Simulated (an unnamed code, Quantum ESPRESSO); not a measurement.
# Ca(111), 5 layers: vacuum level and surface dipole, part 3 of 6

Wanted: work functions and the surface dipole of Ca(111), 5 layers at several levels.

Quantum ESPRESSO 7.5; plane-wave DFT, PBE, GBRV ultrasoft pseudopotentials; cross-check by the unnamed code with PAW datasets.

So far. Step 6 (Density by pp.x): The density integrates to 50.000 electrons, as the 50 of the input ask. Step 7 (Projected density of states): The atomic orbitals miss 1.6 % of the occupied states; for empty states the projections can miss much more.

**8. SCF with pw.x: open boundaries by the effective screening medium**

The effective screening medium with bc1 puts vacuum on both sides and removes the images along the normal. The slab must sit about z = 0, symmetry is kept, and the .esm1 file holds the planar potential.

Input file esm.in:

```
&control
  prefix = 'esm'
  outdir = './out'
  pseudo_dir = './pseudo'
  calculation = 'scf'
  tprnfor = .true.
/
&system
  ibrav = 0
  nat = 5
  ntyp = 1
  ecutwfc = 40
  ecutrho = 200
  occupations = 'smearing'
  smearing = 'mv'
  degauss = 0.02
  assume_isolated = 'esm'
  esm_bc = 'bc1'
/
&electrons
  conv_thr = 1e-07
  mixing_beta = 0.4
  electron_maxstep = 120
  mixing_mode = 'local-TF'
/
ATOMIC_SPECIES
  Ca  40.0780  ca_pbe_v1.uspp.F.UPF
CELL_PARAMETERS angstrom
  3.94565583902094 0.00000000000000 0.00000000000000
  1.97282791951047 3.41703819118253 0.00000000000000
  0.00000000000000 0.00000000000000 28.88645800831245
ATOMIC_POSITIONS crystal
  Ca  0.666666666700 0.666666666700 -0.220115510000
  Ca  0.000000000000 0.000000000000 -0.111521456900
  Ca  0.333333333300 0.333333333300 0.000000000000
  Ca  0.666666666700 0.666666666700 0.111521456900
  Ca  0.000000000000 0.000000000000 0.220115510000
K_POINTS automatic
  6 6 1 0 0 0
```

The run is started by

```sh
$ OMP_NUM_THREADS=1 mpirun -n 4 pw.x -nk 2 -in esm.in > esm.out
```

The program printed:

```text
[banner, memory and clock lines left out]
Program PWSCF v.7.5 starts
[citation notice left out]

[...]
Message from routine setup:
[...]
bravais-lattice index     =            0
     lattice parameter (alat)  =       7.4562  a.u.
     unit-cell volume          =    2628.2092 (a.u.)^3
     number of atoms/cell      =            5
     number of atomic types    =            1
     number of electrons       =        50.00
     number of Kohn-Sham states=           30
     kinetic-energy cutoff     =      40.0000  Ry
     charge density cutoff     =     200.0000  Ry
     scf convergence threshold =      1.0E-07
     mixing beta               =       0.4000
     number of iterations used =            8  local-TF  mixing
     Exchange-correlation= SLA  PW   PBE  PBE
                           (   1   4   3   4   0   0   0)

     Effective Screening Medium Method
     Boundary Conditions: Vacuum-Slab-Vacuum
     total charge in unit cell        =   0.0000
     grid points for fit at edges     =        4

[...]
PseudoPot. # 1 for Ca read from file:
     ./pseudo/ca_pbe_v1.uspp.F.UPF
     Pseudo is Ultrasoft + core correction, Zval = 10.0
     Generated by new atomic code, or converted to UPF format
     Using radial grid of  845 points,  6 beta functions with:
                l(1) =   0
                l(2) =   0
                l(3) =   1
                l(4) =   1
                l(5) =   2
                l(6) =   2
     Q(r) pseudized with  8 coefficients,  rinner =    1.500   1.500   1.500
                                                       1.500   1.500

     atomic species   valence    mass     pseudopotential
     Ca               10.00    40.07800     Ca( 1.00)

     12 Sym. Ops., with inversion, found ( 6 have fractional translation)

[...]
number of k points=     7  Marzari-Vanderbilt smearing, width (Ry)=  0.0200
[...]
Dense  grid:   125393 G-vectors     FFT dimensions: (  36,  36, 250)

     Smooth grid:    89313 G-vectors     FFT dimensions: (  30,  30, 225)

     Initial potential from superposition of free atoms

     starting charge      49.9727, renormalised to      50.0000

     negative rho (up, down):  1.949E-05 0.000E+00
     Starting wfcs are   50 randomized atomic wfcs

     Self-consistent Calculation

     iteration #  1     ecut=    40.00 Ry     beta= 0.40
     Davidson diagonalization with overlap
     ethr =  1.00E-02,  avg # of iterations =  1.0

     Threshold (ethr) on eigenvalues was too large:
     Diagonalizing with lowered threshold

     Davidson diagonalization with overlap
     c_bands:  1 eigenvalues not converged
     ethr =  7.41E-04,  avg # of iterations = 11.3

     total energy              =    -374.54195969 Ry
     estimated scf accuracy    <       0.55492863 Ry

     iteration #  2     ecut=    40.00 Ry     beta= 0.40
[...]
total energy              =    -374.47982839 Ry
     estimated scf accuracy    <       0.38851237 Ry

     iteration #  3     ecut=    40.00 Ry     beta= 0.40
[...]
total energy              =    -374.50978772 Ry
     estimated scf accuracy    <       0.03179632 Ry

     iteration #  4     ecut=    40.00 Ry     beta= 0.40
[...]
c_bands:  2 eigenvalues not converged
     c_bands:  2 eigenvalues not converged
     c_bands:  3 eigenvalues not converged
     c_bands:  1 eigenvalues not converged
[...]
total energy              =    -374.56549842 Ry
     estimated scf accuracy    <       0.04350021 Ry

     iteration #  5     ecut=    40.00 Ry     beta= 0.40
[...]
total energy              =    -374.57698906 Ry
     estimated scf accuracy    <       0.03889651 Ry

     iteration #  6     ecut=    40.00 Ry     beta= 0.40
[...]
total energy              =    -374.55569723 Ry
     estimated scf accuracy    <       0.06284801 Ry

[...]
iteration # 24     ecut=    40.00 Ry     beta= 0.40
[...]
negative rho (up, down):  1.540E-05 0.000E+00

[...]
total energy              =    -374.56675844 Ry
     estimated scf accuracy    <       0.00000027 Ry

     iteration # 25     ecut=    40.00 Ry     beta= 0.40
[...]
negative rho (up, down):  2.124E-05 0.000E+00

[...]
total energy              =    -374.56675411 Ry
     estimated scf accuracy    <       0.00000012 Ry

     iteration # 26     ecut=    40.00 Ry     beta= 0.40
[...]
negative rho (up, down):  1.761E-05 0.000E+00

[...]
total energy              =    -374.56675690 Ry
     estimated scf accuracy    <       0.00000016 Ry

     iteration # 27     ecut=    40.00 Ry     beta= 0.40
[...]
negative rho (up, down):  1.386E-05 0.000E+00

[...]
End of self-consistent calculation

          k = 0.0000 0.0000 0.0000 ( 11251 PWs)   bands (ev):

   -45.4416 -45.4416 -45.0803 -45.0432 -45.0427 -26.4778 -26.4778 -26.3403
   -26.3403 -26.3403 -26.3403 -26.0974 -26.0339 -26.0114 -26.0114 -26.0038
   -25.9740 -25.9740 -25.9730 -25.9730  -6.8718  -6.5533  -5.9638  -5.1989
    -4.4198  -3.0571  -2.6426  -2.2235  -1.7388  -1.2059

          k = 0.0000 0.1925 0.0000 ( 11287 PWs)   bands (ev):

   -45.4397 -45.4397 -45.0782 -45.0412 -45.0408 -26.4743 -26.4743 -26.3639
   -26.3639 -26.3460 -26.3460 -26.0907 -26.0450 -26.0213 -26.0175 -26.0084
   -25.9967 -25.9930 -25.9797 -25.9783  -6.4681  -6.1572  -5.5791  -4.8262
    -4.0500  -2.9703  -2.4914  -2.1131  -1.7399  -1.3439

[...]
the Fermi energy is    -2.9599 ev

!    total energy              =    -374.56676011 Ry
     estimated scf accuracy    <       0.00000007 Ry
     smearing contrib. (-TS)   =      -0.00561796 Ry
     internal energy E=F+TS    =    -374.56114215 Ry

     The total energy is F=E-TS. E is the sum of the following terms:
     one-electron contribution =    6250.86003145 Ry
     hartree contribution      =   -3138.73315016 Ry
     xc contribution           =     -58.80155775 Ry
     ewald contribution        =   -3427.88646568 Ry

     convergence has been achieved in  27 iterations

     negative rho (up, down):  1.386E-05 0.000E+00

     Forces acting on atoms (cartesian axes, Ry/au):

     atom    1 type  1   force =     0.00000000    0.00000000    0.00042916
     atom    2 type  1   force =    -0.00000000   -0.00000000    0.00094665
     atom    3 type  1   force =    -0.00000000    0.00000000    0.00000000
     atom    4 type  1   force =     0.00000000    0.00000000   -0.00094665
     atom    5 type  1   force =    -0.00000000   -0.00000000   -0.00042916

     Total force =     0.001470     Total SCF correction =     0.000820
     SCF correction compared to forces is large: reduce conv_thr to get better values

[...]
```

Hardware: 4 MPI ranks of Arm Neoverse V2, shared host.

Read from the output:

| Property | Result |
| --- | --- |
| Fermi energy | -2.960 eV |
| vacuum line at the lower end of the cell, over the Fermi level | 2.960 eV |
| vacuum line at the upper end of the cell, over the Fermi level | 2.960 eV |

The potential energy, planar mean oscillates, so the rows of the table below give means over windows of 3.12 Å about each position, cut where the curve ends. Its maxima inside the range that stand out by 2 % of the span (Å: eV): -4.7: 1.46, -1.6: 1.68, 1.6: 1.68, 4.7: 1.46. Its minima: -6.4: -11.5, -3.2: -11.4, 0.0: -11.4, 3.2: -11.4, 6.4: -11.5.

Electrostatic potential energy of an electron; zero at the Fermi level. The potential energy, planar mean by z; means over each step:

```tsv
z (Å)	potential energy, planar mean (eV)
-12.88	2.96
-9.76	2.80
-6.64	-3.62
-3.52	-3.43
-0.40	-3.39
2.72	-3.37
5.84	-3.59
8.96	2.30
12.08	2.96
```

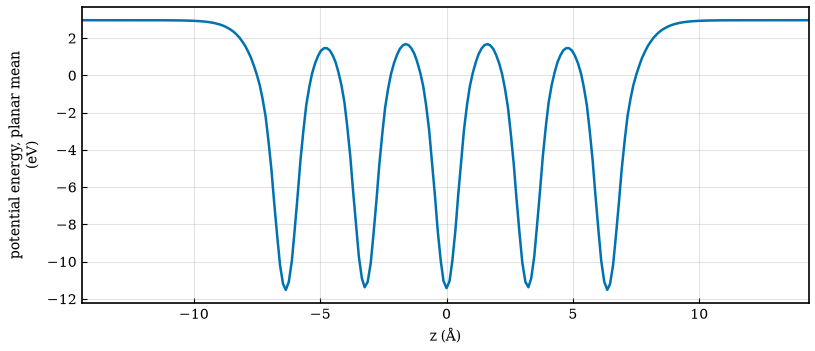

Potential energy, planar mean, plotted against z.

The vacuum levels are read from the outermost 0.7 Å of the cell on either side.

The run needed 27 iterations to bring the estimated error under 1e-07 Ry; the largest force on any atom, held or free, is 0.02 eV/Å.

The upper level is 2.960 eV against 2.958 eV from the periodic run.

**9. Self-consistent run: PW91, GBRV ultrasoft**

Next, another level on the same atoms.

Level of this step: plane-wave DFT, PW91, GBRV ultrasoft pseudopotentials made under PBE (Quantum ESPRESSO 7.5). input_dft overrides the functional of the files.

Input file gbrv-pw91.in:

```
&control
  prefix = 'gbrv-pw91'
  outdir = './out'
  pseudo_dir = './pseudo'
  calculation = 'scf'
  tprnfor = .true.
/
&system
  ibrav = 0
  nat = 5
  ntyp = 1
  ecutwfc = 40
  ecutrho = 200
  input_dft = 'pw91'
  occupations = 'smearing'
  smearing = 'mv'
  degauss = 0.02
/
&electrons
  conv_thr = 1e-07
  mixing_beta = 0.4
  electron_maxstep = 120
  mixing_mode = 'local-TF'
/
ATOMIC_SPECIES
  Ca  40.0780  ca_pbe_v1.uspp.F.UPF
CELL_PARAMETERS angstrom
  3.94565583902094 0.00000000000000 0.00000000000000
  1.97282791951047 3.41703819118253 0.00000000000000
  0.00000000000000 0.00000000000000 28.88645800831245
ATOMIC_POSITIONS crystal
  Ca  0.666666666700 0.666666666700 0.279884490000
  Ca  0.000000000000 0.000000000000 0.388478543100
  Ca  0.333333333300 0.333333333300 0.500000000000
  Ca  0.666666666700 0.666666666700 0.611521456900
  Ca  0.000000000000 0.000000000000 0.720115510000
K_POINTS automatic
  6 6 1 0 0 0
```

The run is started by

```sh
$ OMP_NUM_THREADS=1 mpirun -n 4 pw.x -nk 2 -in gbrv-pw91.in > gbrv-pw91.out
```

The program printed:

```text
[banner, memory and clock lines left out]
Program PWSCF v.7.5 starts
[citation notice left out]

[...]
Message from routine setup:
[...]
bravais-lattice index     =            0
     lattice parameter (alat)  =       7.4562  a.u.
     unit-cell volume          =    2628.2092 (a.u.)^3
     number of atoms/cell      =            5
     number of atomic types    =            1
     number of electrons       =        50.00
     number of Kohn-Sham states=           30
     kinetic-energy cutoff     =      40.0000  Ry
     charge density cutoff     =     200.0000  Ry
     scf convergence threshold =      1.0E-07
     mixing beta               =       0.4000
     number of iterations used =            8  local-TF  mixing
     Exchange-correlation= PW91
                           (   1   4   2   2   0   0   0)

[...]
PseudoPot. # 1 for Ca read from file:
     ./pseudo/ca_pbe_v1.uspp.F.UPF
     Pseudo is Ultrasoft + core correction, Zval = 10.0
     Generated by new atomic code, or converted to UPF format
     Using radial grid of  845 points,  6 beta functions with:
                l(1) =   0
                l(2) =   0
                l(3) =   1
                l(4) =   1
                l(5) =   2
                l(6) =   2
     Q(r) pseudized with  8 coefficients,  rinner =    1.500   1.500   1.500
                                                       1.500   1.500

     atomic species   valence    mass     pseudopotential
     Ca               10.00    40.07800     Ca( 1.00)

     12 Sym. Ops., with inversion, found ( 6 have fractional translation)

[...]
number of k points=     7  Marzari-Vanderbilt smearing, width (Ry)=  0.0200
[...]
Dense  grid:   125393 G-vectors     FFT dimensions: (  36,  36, 250)

     Smooth grid:    89313 G-vectors     FFT dimensions: (  30,  30, 225)

     Initial potential from superposition of free atoms

     starting charge      49.9727, renormalised to      50.0000

     negative rho (up, down):  1.949E-05 0.000E+00
     Starting wfcs are   50 randomized atomic wfcs

     Self-consistent Calculation

     iteration #  1     ecut=    40.00 Ry     beta= 0.40
     Davidson diagonalization with overlap
     ethr =  1.00E-02,  avg # of iterations =  2.9

     total energy              =    -374.77825934 Ry
     estimated scf accuracy    <       0.58064064 Ry

     iteration #  2     ecut=    40.00 Ry     beta= 0.40
[...]
total energy              =    -374.77520261 Ry
     estimated scf accuracy    <       0.46403920 Ry

     iteration #  3     ecut=    40.00 Ry     beta= 0.40
[...]
total energy              =    -374.79815499 Ry
     estimated scf accuracy    <       0.02478554 Ry

     iteration #  4     ecut=    40.00 Ry     beta= 0.40
[...]
total energy              =    -374.80128343 Ry
     estimated scf accuracy    <       0.02403069 Ry

     iteration #  5     ecut=    40.00 Ry     beta= 0.40
[...]
total energy              =    -374.79930925 Ry
     estimated scf accuracy    <       0.12573004 Ry

     iteration #  6     ecut=    40.00 Ry     beta= 0.40
[...]
total energy              =    -374.80226552 Ry
     estimated scf accuracy    <       0.01626212 Ry

[...]
iteration # 13     ecut=    40.00 Ry     beta= 0.40
[...]
total energy              =    -374.80096809 Ry
     estimated scf accuracy    <       0.00005531 Ry

     iteration # 14     ecut=    40.00 Ry     beta= 0.40
[...]
negative rho (up, down):  1.478E-04 0.000E+00

[...]
total energy              =    -374.80097526 Ry
     estimated scf accuracy    <       0.00000662 Ry

     iteration # 15     ecut=    40.00 Ry     beta= 0.40
[...]
negative rho (up, down):  3.996E-05 0.000E+00

[...]
total energy              =    -374.80097726 Ry
     estimated scf accuracy    <       0.00001023 Ry

     iteration # 16     ecut=    40.00 Ry     beta= 0.40
[...]
negative rho (up, down):  1.389E-05 0.000E+00

[...]
End of self-consistent calculation

          k = 0.0000 0.0000 0.0000 ( 11251 PWs)   bands (ev):

   -41.0177 -41.0177 -40.6642 -40.6254 -40.6250 -22.0566 -22.0566 -21.9180
   -21.9180 -21.9180 -21.9180 -21.6830 -21.6185 -21.5975 -21.5975 -21.5889
   -21.5584 -21.5584 -21.5574 -21.5574  -2.4289  -2.1098  -1.5222  -0.7596
     0.0164   1.3908   1.7916   2.2007   2.6785   3.2046

          k = 0.0000 0.1925 0.0000 ( 11287 PWs)   bands (ev):

   -41.0157 -41.0157 -40.6621 -40.6235 -40.6231 -22.0532 -22.0531 -21.9416
   -21.9416 -21.9236 -21.9236 -21.6763 -21.6306 -21.6065 -21.6036 -21.5933
   -21.5811 -21.5776 -21.5641 -21.5627  -2.0249  -1.7133  -1.1370  -0.3863
     0.3868   1.4739   1.9409   2.3095   2.6761   3.0201

[...]
the Fermi energy is     1.4774 ev

!    total energy              =    -374.80097824 Ry
     estimated scf accuracy    <       0.00000009 Ry
     smearing contrib. (-TS)   =      -0.00565075 Ry
     internal energy E=F+TS    =    -374.79532748 Ry

     The total energy is F=E-TS. E is the sum of the following terms:
     one-electron contribution =   -1436.98749889 Ry
     hartree contribution      =     713.41191120 Ry
     xc contribution           =     -59.04113035 Ry
     ewald contribution        =     407.82139055 Ry

     convergence has been achieved in  16 iterations

     negative rho (up, down):  1.389E-05 0.000E+00

     Forces acting on atoms (cartesian axes, Ry/au):

     atom    1 type  1   force =     0.00000000    0.00000000    0.00075496
     atom    2 type  1   force =    -0.00000000    0.00000000    0.00084701
     atom    3 type  1   force =     0.00000000    0.00000000    0.00000000
     atom    4 type  1   force =     0.00000000    0.00000000   -0.00084701
     atom    5 type  1   force =    -0.00000000    0.00000000   -0.00075496

     Total force =     0.001605     Total SCF correction =     0.000479
     SCF correction compared to forces is large: reduce conv_thr to get better values

[...]
```

This step gave:

| Item | Value |
| --- | --- |
| free energy | -5099.4271 eV |
| Fermi energy | 1.477 eV |

**10. Potential by pp.x**

Input file gbrv-pw91.pot.in:

```
&inputpp
  prefix = 'gbrv-pw91'
  outdir = './out'
  filplot = 'gbrv-pw91.pot.dat'
  plot_num = 11
/
```

The run is started by

```sh
$ OMP_NUM_THREADS=1 mpirun -n 4 pp.x -in gbrv-pw91.pot.in > gbrv-pw91.pot.out
```

Read from the output:

```
work function of the upper face                                       : 2.962 eV
slope of the potential above                                          : 0.003236 eV/Å
upper vacuum line continued to the top atoms, over the Fermi level    : 2.945 eV
work function of the lower face                                       : 2.963 eV
slope of the potential below                                          : -0.002226 eV/Å
lower vacuum line continued to the bottom atoms, over the Fermi level : 2.950 eV
```

The upper face goes from 2.958 eV (PBE, GBRV) to 2.962 eV, a change of +0.004 eV.

(Continued in part 4 of 6.)

[Logs are printed without paths, hosts, clocks, repeated set-up lines and the standing remarks that a program may print on its own settings, such as how far it seeks lower states.]

[Hosts, paths, dates, database ids (printed as entryN), source tags and the programs' standing remarks are cut or masked in the printed files.]

[Maps of the electrostatic potential energy from the unnamed code leave out the sawtooth potential of an applied field or a dipole correction, so their vacuum need not be flat; planar profiles and work functions include it.]
